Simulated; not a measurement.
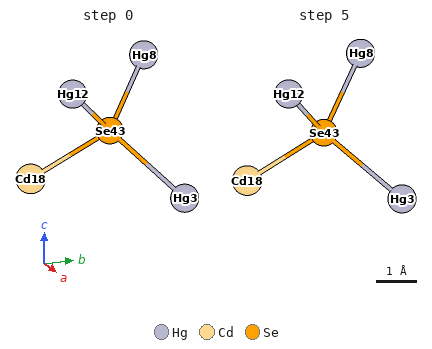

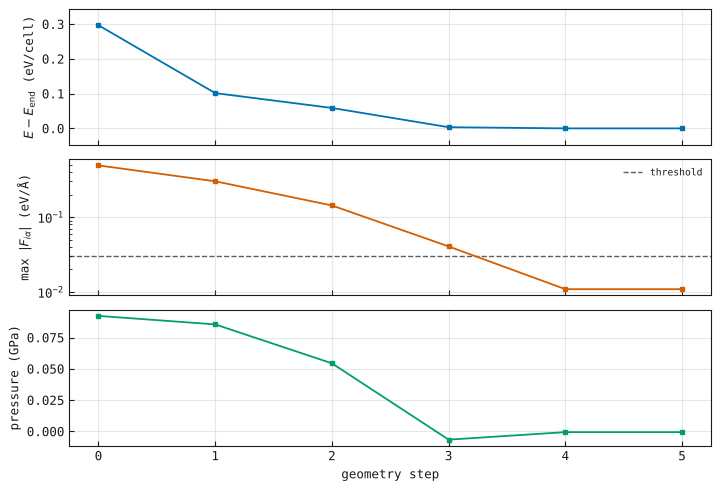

First and last geometry of a relaxation of a crystal of Hg₁₂Cd₂₀Se₃₂ (a generated structure, set up in P1), with the history of the run. Style: ball-and-stick. Shown: the atoms within 4.2 Å of the atom that moves most (axes of the cell of the calculation), slightly off an axis.

Computed with DFT, PBEsol, PAW, plane waves. Set-up: plane-wave cutoff 420 eV; k-point mesh 1 × 1 × 1; mesh shifted by (0.25, 0.25, 0.25); no spin polarisation; cell relaxed at fixed shape; force threshold 0.03 eV/Å; at most 80 steps.

### Read the history and describe the run.

It converged. After 5 geometry steps the energy has fallen by 0.297 eV per cell of the calculation. The largest force component goes from 0.49 to 0.011 eV/Å. The pressure goes from 0.09 to 0.00 GPa. The atom that moves furthest is Se43 (0.081 Å along [−1 −2 −2]). Largest moves by element: Se 0.081 Å, Hg 0.075 Å, Cd 0.055 Å. The cell doesn't change. Among the contacts that change: Cd18–Se43 2.689 → 2.627 Å, Hg12–Se43 2.605 → 2.655 Å, Hg3–Se43 2.623 → 2.663 Å. Bond angles that change, for instance: Hg8–Se43–Hg12 111.0° → 107.8°, Hg8–Se43–Cd18 107.9° → 110.7°, Hg3–Se43–Hg8 111.3° → 108.8°. The space group stays P1 (No. 1). The run took 15 s on 1 × NVIDIA GB300 Max-Q with 8 threads of Arm Neoverse-V2, peak memory 2.5 GiB.

```json
{"step": "0", "E − E(0), meV/atom": "0.00", "largest force component, eV/Å": "0.4910", "pressure, GPa": "0.09"}
{"step": "1", "E − E(0), meV/atom": "-3.05", "largest force component, eV/Å": "0.3014", "pressure, GPa": "0.09"}
{"step": "2", "E − E(0), meV/atom": "-3.72", "largest force component, eV/Å": "0.1432", "pressure, GPa": "0.05"}
{"step": "3", "E − E(0), meV/atom": "-4.58", "largest force component, eV/Å": "0.0406", "pressure, GPa": "-0.01"}
{"step": "4", "E − E(0), meV/atom": "-4.64", "largest force component, eV/Å": "0.0109", "pressure, GPa": "0.00"}
{"step": "5", "E − E(0), meV/atom": "-4.64", "largest force component, eV/Å": "0.0109", "pressure, GPa": "0.00"}
```
